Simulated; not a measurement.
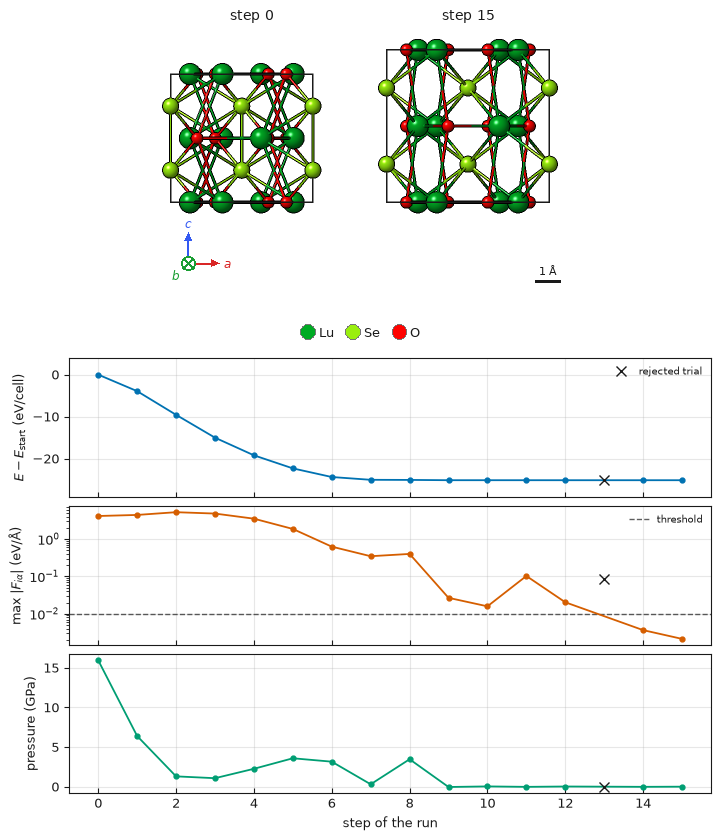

First and last geometry of a relaxation of solid Lu2SeO2 (built on the K2ZnO2-72 type type), with the history of the run. The picture is a ball-and-stick view of the conventional cell (2 times the calculation's cell), seen along the b axis. Lengths and directions refer to the drawn axes.

These are results of DFT, PBEsol, plane waves, PAW, not measurements.

Input file:
```yaml
crystal:
  lattice:
    - [-2.93507704, 5.12418989, 2.64265788]
    - [2.93507704, -5.12418989, 2.64265788]
    - [2.93507704, 5.12418989, -2.64265788]
  atoms:
    - { symbol: Lu, position: [0.34776206, 0.8638437, 0.21160576] }
    - { symbol: Lu, position: [0.65223794, 0.1361563, 0.78839424] }
    - { symbol: Lu, position: [0.84776206, 0.6361563, 0.48391836] }
    - { symbol: Lu, position: [0.15223794, 0.3638437, 0.51608164] }
    - { symbol: Se, position: [0.75, 0.75, 0.0] }
    - { symbol: Se, position: [0.25, 0.25, 0.0] }
    - { symbol: O, position: [0.40429614, 0.31383776, 0.7181339] }
    - { symbol: O, position: [0.59570386, 0.68616224, 0.2818661] }
    - { symbol: O, position: [0.09570386, 0.81383776, 0.90954162] }
    - { symbol: O, position: [0.90429614, 0.18616224, 0.09045838] }
kpoints:
  mp_grid: { grid: [6, 6, 6] }
hamiltonian:
  xc: pbesol
scf:
  occupations: { method: fermi_dirac, width: 0.03 }
relax:
  f_tol: 0.01
  cell: {}
  max_steps: 120
output:
  write_density: true
  write_potential: true
  elf: true
  volumetric_format: npy
```

Run as
```bash
dft run input.yaml --threads 4 --pin off --max-ram 4608MiB --backend cpu --events-out ev --progress --plain --runs-dir out
```

What do the curves and the structures tell?

Answer. The run was cut off at its time limit before the relaxation converged, so the last structure is only a point on the way. Over 14 accepted moves (15 points after the start) the energy falls by 25.130 eV per cell of the calculation. The largest force component goes from 4.1 to 0.0021 eV/Å. Pressure: 15.95 GPa at the start and 0.01 GPa at the end. The line search rejected the trial step at point 13 of the run. The largest moves relative to the cell, 1.32 Å, are those of O7, O8, O9 and O10. O8 goes roughly along [3 1 0]. Largest moves by element: O 1.32 Å, Lu 0.39 Å. Se stays in place. Cell: a 5.870 → 6.715 Å (+14.4 %), b 10.248 → 7.735 Å (−24.5 %), c 5.285 → 6.284 Å (+18.9 %). Volume +2.6 %. Near-neighbour distances that change, for instance: Se5–O10 1.975 → 3.162 Å, Lu1–Lu3 3.089 → 4.062 Å, Lu1–O7 2.704 → 2.111 Å, Lu1–O8 2.747 → 2.181 Å. Among the angles between lasting bonds that change: Lu2–O10–Lu3 84.1° → 125.1°, Se5–Lu4–O7 116.3° → 83.2°, Lu2–O10–Lu4 164.2° → 132.1°. The space group stays Ibam (No. 72).

Run time: the PBEsol relaxation behind this (10 atoms in its input) was stopped at its time limit after 5.7 min of wall time on 4 threads of Arm Neoverse V1, with a peak memory of 1 GiB. The host was shared with other jobs. The program was a development build.
